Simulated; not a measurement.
**How the conductance of ZrN/AlN/HfN changes with thickness**

How fast does the current through ZrN/AlN/HfN fall with each added layer? The lower electrode is ZrN rock salt(111), the upper one HfN rock salt(111); the barrier is AlN wurtzite(0001) (whole bilayers). In the first transport cell, after relaxation, the nearest pair of electrode and barrier is N–Al at 2.63 Å, at a slant, at the lower face and Hf–N at 2.12 Å, along the normal, at the upper one. All share a net of side 3.253 Å, which strains the lower electrode by +0.0 %, the upper one by +1.6 % and the barrier by +3.9 %, against typed lattice constants near PBE's. The first steps treat the bulk electrodes alone.

Main program and level: unnamed code; PBE DFT, plane waves, PAW files, in the first sound run; inputs show where later runs differ.

## (1) The starting structure

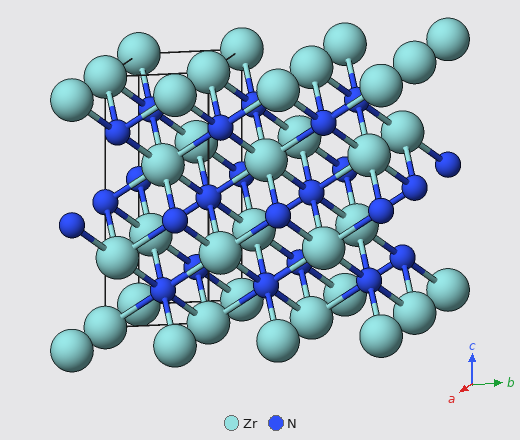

The cell as given, slightly off an axis (zirconium light teal, nitrogen blue). 2×3×1 cells are drawn. Bonds to atoms that aren't drawn are left out. Some periodic images of atoms are drawn too.

## (2) Layer spacing of the electrode, electrode ZrN rock salt(111)

The electrode is held to the junction's net and relaxed along the normal; its spacing is used for the ideal lead layers.

input.yaml

```yaml
crystal:
  lattice:
    - [3.253, 0.0, 0.0]
    - [-1.6265, 2.8171806385, 0.0]
    - [0.0, 0.0, 7.9669042219]
  atoms:
    - { symbol: Zr, position: [0.0, 0.0, 0.0] }
    - { symbol: "N", position: [0.3333333333, 0.6666666667, 0.1666666667] }
    - { symbol: Zr, position: [0.6666666667, 0.3333333333, 0.3333333333] }
    - { symbol: "N", position: [0.0, 0.0, 0.5] }
    - { symbol: Zr, position: [0.3333333333, 0.6666666667, 0.6666666667] }
    - { symbol: "N", position: [0.6666666667, 0.3333333333, 0.8333333333] }
kpoints:
  mp_grid: { grid: [12, 12, 4] }
scf:
  occupations: { method: fermi_dirac, width: 0.1 }
  max_iter: 150
hamiltonian:
  xc: pbe
relax:
  f_tol: 0.01
  max_steps: 40
  cell: { fix: [a, b, angles] }
```

The run is started by

```sh
$ dft run input.yaml --threads 4 --pin off --max-ram 12288MiB --backend cpu --events-out ev --progress --plain --runs-dir out
```

Numbers of over 12 decimals in the logs are rounded to 6 here.

The log of the run:

```text
Engine: dft, aarch64-unknown-linux-gnu
Pseudopotentials: kind: paw
Pseudopotential: Zr, paw, valence charge 12, recommended cutoff 420 eV (normal), Zr.paw
Pseudopotential: N, paw, valence charge 5, recommended cutoff 420 eV (normal), N.paw
Functional definition: PBE
  parameter kappa = 0.804
  parameter beta = 0.066725
  exchange = pbe_x(kappa = kappa, mu = beta*pi^2/3)
  correlation = pbe_c(beta = beta)
Crystal: 6 atoms, lattice volume = 73.011 Å³
Basis set: ecut = 420 eV, 1515 PW (Γ), exchange–correlation on 48×48×108 points (8 copies of the dense FFT grid, shifted against one another)
Bands: 32, of which v1, the nominal top of the filled ones, is band 26 counted from 1 (25 counted from 0)
Symmetry: 36 space group operations
Space group: R-3m (ITA 166), of the structure as read, at distance tolerance 4.2e-5 Å
k-points: 69 of 576
Non-local potential: Zr, projectors of the file, l = 0: 3, l = 1: 2, l = 2: 2, l = 3: 2
Non-local potential: N, projectors of the file, l = 0: 2, l = 1: 2, l = 2: 1
PAW form: soft (Blöchl's): semilocal exchange-correlation on the pseudo side does not see the compensation charge
PAW one-centre angular grid: Zr, 590 points (default); XC on 64 Gauss nodes
PAW one-centre angular grid: N, 110 points (default); XC on 64 Gauss nodes
Initial density: superposition of atomic densities (neutral atoms: chi_scale 0, normalization atom), corrected by the library's trained network
Initial wavefunctions: pseudopotential atomic-orbital guess
Functional: x = pbe(κ = 0.804, μ = 0.219515), c = pbe(β = 0.066725)
SCF iter   1: F=—  HF=-13713.970064 eV  |F-HF|=—  |Δ(HF+E_count)|=         —  Δρ=1.22e-3  dr2=1.19e-3  ethr=1.77e-3  ⟨swp⟩=4.6  Hψ=8368  notcnv=0
preconditioner: auto → Kerker (q_TF=auto, 2.570 Å⁻¹)  [metal: Δε(μ)=0.037 eV  Ē_g=17.380 eV  σ=0.100 eV  W_gap=0.09  n_scr=24 (ndim 8)  ℏωp=29.2 eV  f_vac=0.000  D(μ)=1.88/eV (n_scr^D=4)]
SCF iter   2: F=—  HF=-13713.967877 eV  |F-HF|=—  |Δ(HF+E_count)|=   2.19e-3  Δρ=4.34e-4  dr2=8.00e-5  ethr=2.34e-6  ⟨swp⟩=2.0  Hψ=4514  notcnv=0
SCF iter   3: F=—  HF=-13713.967940 eV  |F-HF|=—  |Δ(HF+E_count)|=   6.26e-5  Δρ=2.21e-4  dr2=2.21e-5  ethr=1.57e-7  ⟨swp⟩=2.1  Hψ=3201  notcnv=0
SCF iter   4: F=—  HF=-13713.967955 eV  |F-HF|=—  |Δ(HF+E_count)|=   1.45e-5  Δρ=3.71e-5  dr2=5.25e-7  ethr=4.34e-8  ⟨swp⟩=2.0  Hψ=3736  notcnv=0
SCF iter   5: F=—  HF=-13713.967955 eV  |F-HF|=—  |Δ(HF+E_count)|=   2.63e-7  Δρ=1.13e-5  dr2=1.02e-7  ethr=1.03e-9  ⟨swp⟩=2.0  Hψ=3887  notcnv=0
SCF iter   6: F=-13713.967955 eV  HF=-13713.967955 eV  |F-HF|=3.38e-10  |Δ(HF+E_count)|=   1.07e-8  Δρ=2.47e-6  dr2=2.98e-9  ethr=1.96e-10  ⟨swp⟩=3.7  Hψ=6163  notcnv=0
SCF 1 converged in 6 iterations: F = -13713.967955 eV  dr2 = 2.98e-9
  greatest PAW one-centre occupation: 0.995 electrons in one spin orbital (limit 2), on the Zr atom at site 4 (counted from 0), in its partial waves of l = 0
relax step   1: F+E_penalty+E_count = -13713.96795477 eV  Δ(F+E_penalty+E_count) = +0.000e0 eV  max|allowed force component| = 3.223e-27 eV/Å  Δτ_max = 0.0000 Å  P = -0.841 GPa  Ω = 73.011 Å³  fix = [a, b, alpha, beta, gamma]  reactions: a -0.822, b -0.822 GPa  (6 SCF iters, dr2 threshold 1.00e-7 eV, accepted)
Crystal: 6 atoms, lattice volume = 72.693 Å³
Basis set: ecut = 420 eV, 1443 PW (Γ), exchange–correlation on 48×48×108 points (8 copies of the dense FFT grid, shifted against one another)
Initial density: handed on by an earlier stage of this run
Initial wavefunctions: those handed on with the density
iter 1 solved again at ethr=8.46e-7 eV; its pass at ethr=3.10e-3 eV (dr2=4.31e-4 eV) is discarded
SCF iter   1: F=—  HF=-13713.968717 eV  |F-HF|=—  |Δ(HF+E_count)|=         —  Δρ=6.99e-4  dr2=3.77e-4  ethr=8.46e-7  ⟨swp⟩=2.2  Hψ=10760  notcnv=0
preconditioner: auto → Kerker (q_TF=auto, 2.572 Å⁻¹)  [metal: Δε(μ)=0.047 eV  Ē_g=17.395 eV  σ=0.100 eV  W_gap=0.12  n_scr=24 (ndim 8)  ℏωp=29.2 eV  f_vac=0.000  D(μ)=1.86/eV (n_scr^D=4)]
SCF iter   2: F=—  HF=-13713.968629 eV  |F-HF|=—  |Δ(HF+E_count)|=   8.81e-5  Δρ=1.85e-4  dr2=2.09e-5  ethr=7.39e-7  ⟨swp⟩=2.0  Hψ=3096  notcnv=0
SCF iter   3: F=—  HF=-13713.968626 eV  |F-HF|=—  |Δ(HF+E_count)|=   3.54e-6  Δρ=1.08e-4  dr2=8.00e-6  ethr=4.10e-8  ⟨swp⟩=1.1  Hψ=2212  notcnv=0
SCF iter   4: F=-13713.968623 eV  HF=-13713.968623 eV  |F-HF|=1.15e-8  |Δ(HF+E_count)|=   2.17e-6  Δρ=1.52e-5  dr2=1.18e-7  ethr=1.18e-9  ⟨swp⟩=2.9  Hψ=9025  notcnv=0
SCF 2 converged in 4 iterations: F = -13713.968623 eV  dr2 = 1.18e-7
  greatest PAW one-centre occupation: 0.996 electrons in one spin orbital (limit 2), on the Zr atom at site 4 (counted from 0), in its partial waves of l = 0
relax step   2: F+E_penalty+E_count = -13713.96862345 eV  Δ(F+E_penalty+E_count) = -6.687e-4 eV  max|allowed force component| = 2.347e-26 eV/Å  Δτ_max = 0.0000 Å  P = +0.255 GPa  Ω = 72.693 Å³  energy of the carried Pulay correction = +7.206e-4 eV  fix = [a, b, alpha, beta, gamma]  (4 SCF iters, dr2 threshold 6.00e-7 eV, rejected (line search))
Crystal: 6 atoms, lattice volume = 72.857 Å³
Basis set: ecut = 420 eV, 1467 PW (Γ), exchange–correlation on 48×48×108 points (8 copies of the dense FFT grid, shifted against one another)
iter 1 solved again at ethr=2.25e-7 eV; its pass at ethr=3.10e-3 eV (dr2=1.15e-4 eV) is discarded
SCF iter   1: F=—  HF=-13713.968759 eV  |F-HF|=—  |Δ(HF+E_count)|=         —  Δρ=3.63e-4  dr2=1.00e-4  ethr=2.25e-7  ⟨swp⟩=2.3  Hψ=10536  notcnv=0
preconditioner: auto → Kerker (q_TF=auto, 2.571 Å⁻¹)  [metal: Δε(μ)=0.041 eV  Ē_g=17.383 eV  σ=0.100 eV  W_gap=0.10  n_scr=24 (ndim 8)  ℏωp=29.2 eV  f_vac=0.000  D(μ)=1.87/eV (n_scr^D=4)]
SCF iter   2: F=—  HF=-13713.968737 eV  |F-HF|=—  |Δ(HF+E_count)|=   2.24e-5  Δρ=9.58e-5  dr2=5.01e-6  ethr=1.97e-7  ⟨swp⟩=2.0  Hψ=3096  notcnv=0
SCF iter   3: F=—  HF=-13713.968729 eV  |F-HF|=—  |Δ(HF+E_count)|=   7.71e-6  Δρ=5.48e-5  dr2=1.86e-6  ethr=9.82e-9  ⟨swp⟩=1.1  Hψ=2213  notcnv=0
SCF iter   4: F=—  HF=-13713.968728 eV  |F-HF|=—  |Δ(HF+E_count)|=   4.85e-7  Δρ=7.40e-6  dr2=3.03e-8  ethr=3.65e-9  ⟨swp⟩=2.9  Hψ=4056  notcnv=0
SCF iter   5: F=—  HF=-13713.968728 eV  |F-HF|=—  |Δ(HF+E_count)|=   2.70e-9  Δρ=1.21e-6  dr2=7.90e-10  ethr=5.95e-11  ⟨swp⟩=2.0  Hψ=3288  notcnv=0
SCF iter   6: F=-13713.968728 eV  HF=-13713.968728 eV  |F-HF|=7.28e-12  |Δ(HF+E_count)|=  3.02e-10  Δρ=2.84e-7  dr2=3.83e-11  ethr=1.00e-12  ⟨swp⟩=4.3  Hψ=7872  notcnv=0
SCF 3 converged in 6 iterations: F = -13713.968728 eV  dr2 = 3.83e-11
relax step   3: F+E_penalty+E_count = -13713.96872838 eV  Δ(F+E_penalty+E_count) = -7.736e-4 eV  max|allowed force component| = 1.057e-28 eV/Å  Δτ_max = 0.0000 Å  P = -0.313 GPa  Ω = 72.857 Å³  energy of the carried Pulay correction = +3.486e-4 eV  fix = [a, b, alpha, beta, gamma]  reactions: a -0.468, b -0.468 GPa  (6 SCF iters, accepted)
Initial wavefunctions: pseudopotential atomic-orbital guess (no wavefunctions were taken with the density)
iter 1 solved again at ethr=4.62e-8 eV; its pass at ethr=3.10e-3 eV (dr2=2.35e-5 eV) is discarded
SCF iter   1: F=—  HF=-13713.968339 eV  |F-HF|=—  |Δ(HF+E_count)|=         —  Δρ=1.41e-5  dr2=1.91e-8  ethr=4.62e-8  ⟨swp⟩=3.1  Hψ=15020  notcnv=0
preconditioner: auto → Kerker (q_TF=auto, 2.571 Å⁻¹)  [metal: Δε(μ)=0.041 eV  Ē_g=17.384 eV  σ=0.100 eV  W_gap=0.10  n_scr=24 (ndim 8)  ℏωp=29.2 eV  f_vac=0.000  D(μ)=1.87/eV (n_scr^D=4)]
SCF iter   2: F=—  HF=-13713.968332 eV  |F-HF|=—  |Δ(HF+E_count)|=   7.45e-6  Δρ=7.37e-6  dr2=5.19e-9  ethr=3.75e-11  ⟨swp⟩=2.0  Hψ=3729  notcnv=0
SCF iter   3: F=—  HF=-13713.968332 eV  |F-HF|=—  |Δ(HF+E_count)|=   1.58e-8  Δρ=2.42e-6  dr2=4.81e-10  ethr=1.02e-11  ⟨swp⟩=2.0  Hψ=3050  notcnv=0
SCF iter   4: F=-13713.968332 eV  HF=-13713.968332 eV  |F-HF|=1.82e-12  |Δ(HF+E_count)|=   1.94e-9  Δρ=1.28e-7  dr2=5.73e-12  ethr=1.00e-12  ⟨swp⟩=3.0  Hψ=8219  notcnv=0
SCF 4 converged in 4 iterations: F = -13713.968332 eV  dr2 = 5.73e-12
relax step   4: F+E_penalty+E_count = -13713.96833154 eV  Δ(F+E_penalty+E_count) = +3.968e-4 eV  max|allowed force component| = 3.496e-28 eV/Å  Δτ_max = 0.0000 Å  P = -0.320 GPa  Ω = 72.857 Å³  fix = [a, b, alpha, beta, gamma]  reactions: a -0.472, b -0.472 GPa  stress off target by 1.71e-2 GPa on what of the cell is left free  SCF on the basis re-selected at this cell (its energy is not comparable with the rows above)  (4 SCF iters)
basis re-selected at this cell: Δ(F+E_penalty+E_count) = +3.968e-4 eV, ΔP = -0.007 GPa vs the last step (what re-selecting the basis moved, of the pressure what is left beyond the Pulay correction that the steps carried, after the strain that the cell walked since its last selection, with what the two solves' SCF thresholds leave and, on support functions, any second-order correction that the steps lacked; it is no m [...]
SCF converged after 4 iterations
Free energy (F): -13713.968332 eV
Harris-Foulkes:  -13713.968332 eV  (|F-HF|=1.82e-12)
Internal energy: -13713.905880 eV  (E = F + TS)
E sigma→0 (E₀):  -13713.937106 eV
Entropy (-TS):   -0.062452 eV (-10.409 meV/atom)
Fermi energy:    17.526016 eV
--- Per-component energies (eV) ---
  E_band       = -85.238802
  E_kinetic    = 1401.162351
  E_local      = -1882.162996  (includes V_loc(G=0)·N_el)
  E_nonlocal   = 369.432024
  E_hartree    = 566.405906
  E_xc         = -672.408802
  E_vxc        = -811.708902  (∫ρ·V_xc dr)
  E_paw        = -9241.189282  (= ΣΔE_a)
  E_vpaw       = -294.773403  (= ΣTr[D̂ρ^β])
  E_aug_tail   = 0.000347  (compensation charges beyond the density's cutoff)
  E_ewald      = -4255.145428
  E_smearing   = -0.062452  (= −TS)
  E_closure    = 0.000000  (closes the sum)
  Σ components = -13713.968332   (vs F -13713.968332, Δ=0.00e0)
--- Forces (eV/Å), atoms counted from 1 ---
  atom   1  Zr     0.00000000     0.00000000     0.00000000
  atom   2  N      0.00000000    -0.00000000     0.00000000
  atom   3  Zr    -0.00000000     0.00000000     0.00000000
  atom   4  N      0.00000000    -0.00000000     0.00000000
  atom   5  Zr     0.00000000     0.00000000     0.00000000
  atom   6  N      0.00000000     0.00000000     0.00000000
  max |Σ_I F_I| component: 1.96e-28 eV/Å
--- Stress (GPa, compression-positive) ---
       -0.472161       0.000000      -0.000000
        0.000000      -0.472161      -0.000000
       -0.000000      -0.000000      -0.017095
  P = ⅓ Tr σ = -0.3205 GPa (-3.205 kbar)
--- Relaxed structure (3 steps of the walk, 2 accepted, 1 SCFs on fresh bases) ---
  F+E_penalty+E_count = -13713.96833154 eV   max|allowed force component| = 3.496e-28 eV/Å   (the final SCF, on the basis selected at the relaxed cell)
  cell:  # Å, volume = 72.8569 Å³
    - [3.253000, 0, 0]
    - [-1.626500, 2.817181, 0]
    - [0, 0, 7.950084]
  atoms:
    - { symbol: Zr, position: [0, 0, 0] }
    - { symbol: N, position: [0.333333, 0.666667, 0.166667] }
    - { symbol: Zr, position: [0.666667, 0.333333, 0.333333] }
    - { symbol: N, position: [0, 0, 0.5] }
    - { symbol: Zr, position: [0.333333, 0.666667, 0.666667] }
    - { symbol: N, position: [0.666667, 0.333333, 0.833333] }
```

The job ended after 6 s (4 threads of Arm Neoverse V2, shared host; peak memory 0.47 GiB).

This run has no spin polarisation although its electron count is odd.

Relaxation path:

```tsv
step	energy less that of the first step (eV)	largest force component (eV/Å)	pressure (GPa)	volume (Å³)
1	0.0000	0.0000	-0.84	73.01
2	-0.0007	0.0000	0.25	72.69
3	-0.0008	0.0000	-0.31	72.86
4*	-0.0004	0.0000	-0.32	72.86
```

Relaxation steps marked * repeat the geometry before them on a plane-wave basis chosen anew for their cell, so energy and pressure can jump there. Relaxation step 2 was tried and not accepted.

Forces are held to the 36 operations that the run works with; a distortion that breaks them can't arise in this run.

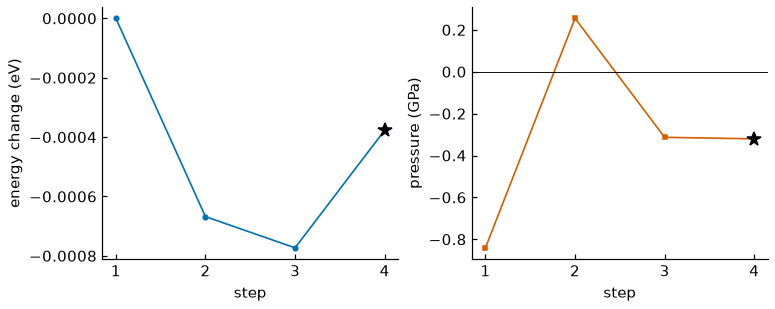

Energy and pressure along the relaxation. Stars mark steps on a basis chosen anew.

```tsv
cell as run	before	after	change
a (Å)	3.253	3.253	-0.0 %
b (Å)	3.253	3.253	-0.0 %
c (Å)	7.967	7.950	-0.2 %
volume (Å³/atom)	12.17	12.14	-0.2 %
```

The relaxed structure:

```xyz
6
Lattice="3.2530 0.0000 0.0000 -1.6265 2.8172 0.0000 0.0000 0.0000 7.9501" Properties=species:S:1:pos:R:3 pbc="T T T"
Zr    0.0000    0.0000    0.0000
N     0.0000    1.8781    1.3250
Zr    1.6265    0.9391    2.6500
N     0.0000    0.0000    3.9750
Zr    0.0000    1.8781    5.3001
N     1.6265    0.9391    6.6251
```

This step gave:

* free energy: -13713.9683 eV
* Fermi energy: 17.53 eV
* pressure: -0.3205 GPa

(Continued in part 2 of 7.)

[Logs are printed without paths, hosts, clocks, repeated set-up lines and the standing remarks that a program may print on its own settings, such as how far it seeks lower states.]

[Hosts, paths, dates, database ids (printed as entryN), source tags and the programs' standing remarks are cut or masked in the printed files.]
